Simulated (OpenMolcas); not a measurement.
**HF/pcseg-2 (RICD fitting, fitting threshold 1e-05) run of C2F2 (SMILES FC#CF)**

Aim: the vertical singlet–triplet gap of C2F2 at HF/pcseg-2 (RICD fitting, fitting threshold 1e-05), from 2 runs. 

Program for the calculation: OpenMolcas 26.06.

### Step 1. The system as given

C2F2: 4 atoms, total charge 0, spin state singlet. As SMILES, `FC#CF`. The shape is that of a PBE0-D4/def2-TZVP optimisation.

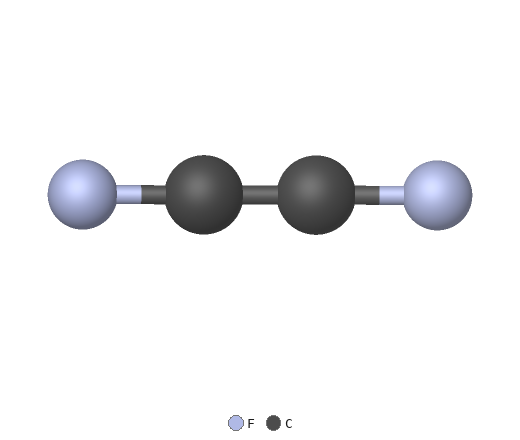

Viewed from a chosen angle; fluorine light blue, carbon dark grey.

### Step 2. The energy at HF/pcseg-2 (RICD fitting, fitting threshold 1e-05)

The input, job.input:

```
* C2F2 Hartree-Fock
&GATEWAY
BasLib=$CurrDir
Coord
4
bohr
F     -0.25775864     0.24188494     3.50128456
C     -0.06368377     0.05706973     1.10208828
C      0.11602918    -0.11413946    -1.12136348
F      0.31010406    -0.29895467    -3.52055977
Basis=pcseg-2
Group=NoSym
RICD
aCD
CDThreshold=1e-05
&SEWARD
&SCF
PrOrbitals=0
```

The basis set pcseg-2 is read from a file made from the Basis Set Exchange's data (not shown).

On the command line:

```
$ export MOLCAS_MEM=1860
$ pymolcas job.input > job.log
```

Standard output:

```text
--- Start Module: gateway ---
[...]
--- Stop Module: gateway /rc=_RC_ALL_IS_WELL_ ---
--- Start Module: seward ---
[...]
      Basis functions          120
--- Stop Module: seward /rc=_RC_ALL_IS_WELL_ ---
[...]
--- Start Module: scf ---
[...]
       Convergence after  10 Iterations
[...]
::    Total SCF energy                               -274.5686034387
[...]
      Total spin, S                                     0.0000000000
[...]
      Total electronic charge=   30.000000
      Total            charge=   -0.000000
[...]
      Dipole Moment (debye):
      Origin of the operator (angstrom)=    0.0139   -0.0151   -0.0051
                   X= -3.8914E-09               Y=  2.8183E-09               Z=  3.5605E-08           Total=  3.5927E-08
      Quadrupole Moment (debye*angstrom):
[...]
--- Stop Module: scf /rc=_RC_ALL_IS_WELL_ ---
[...]
```

Run time: 6 s. Hardware: 1 thread of Arm Neoverse V1, shared host; peak memory 0.093 GiB.

### Step 3. The triplet, same level

The input, job.inp:

```
&GATEWAY
 BasLib = $CurrDir
 Coord
 4
 bohr
 F     -0.25775864     0.24188494     3.50128456
 C     -0.06368377     0.05706973     1.10208828
 C      0.11602918    -0.11413946    -1.12136348
 F      0.31010406    -0.29895467    -3.52055977
 Basis = pcseg-2
 Group = NoSym
 RICD
 aCD
 CDThreshold = 1e-05

&SEWARD

&SCF
 UHF
 Spin = 3
 PrOrbitals = 0
```

The basis set pcseg-2 is read from a file made from the Basis Set Exchange's data (not shown).

On the command line:

```
$ export MOLCAS_MEM=1860
$ pymolcas job.inp > job.log
```

Standard output:

```text
--- Start Module: gateway ---
[...]
--- Stop Module: gateway /rc=_RC_ALL_IS_WELL_ ---
--- Start Module: seward ---
[...]
      Basis functions          120
--- Stop Module: seward /rc=_RC_ALL_IS_WELL_ ---
[...]
--- Start Module: scf ---
[...]
       Convergence after  20 Iterations
[...]
::    Total SCF energy                               -274.3162411134
[...]
      Total spin, S                                     1.0043161462
[...]
      Total electronic charge=   30.000000
      Total            charge=   -0.000000
[...]
      Dipole Moment (debye):
      Origin of the operator (angstrom)=    0.0139   -0.0151   -0.0051
                   X= -1.1285E-08               Y=  5.9353E-07               Z=  1.2355E-06           Total=  1.3707E-06
      Quadrupole Moment (debye*angstrom):
[...]
--- Stop Module: scf /rc=_RC_ALL_IS_WELL_ ---
[...]
```

Wall time 13 s (1 thread of Arm Neoverse V1, shared host); peak memory 0.093 GiB.

### Step 4. Summary of results

Level: HF/pcseg-2 (RICD fitting, fitting threshold 1e-05).

```
                                        quantity          value
                           singlet: total energy  -274.56860 Eh
                          singlet: dipole moment         0.00 D
                            singlet: HOMO energy      -11.59 eV
                            singlet: LUMO energy        4.10 eV
                          singlet: HOMO–LUMO gap       15.69 eV
                           triplet: total energy  -274.31624 Eh
                          triplet: dipole moment         0.00 D
     triplet: HOMO energy (highest over α and β)       -4.20 eV
      triplet: LUMO energy (lowest over α and β)       -0.78 eV
                                   triplet: ⟨S²⟩          2.013
vertical energy of the triplet above the singlet       6.867 eV
```

In words: At this shape the triplet lies 6.87 eV (663 kJ/mol) above the singlet. Mulliken charges (triplet) run from -0.15 on F1 to +0.15 on C2; they depend strongly on the basis.
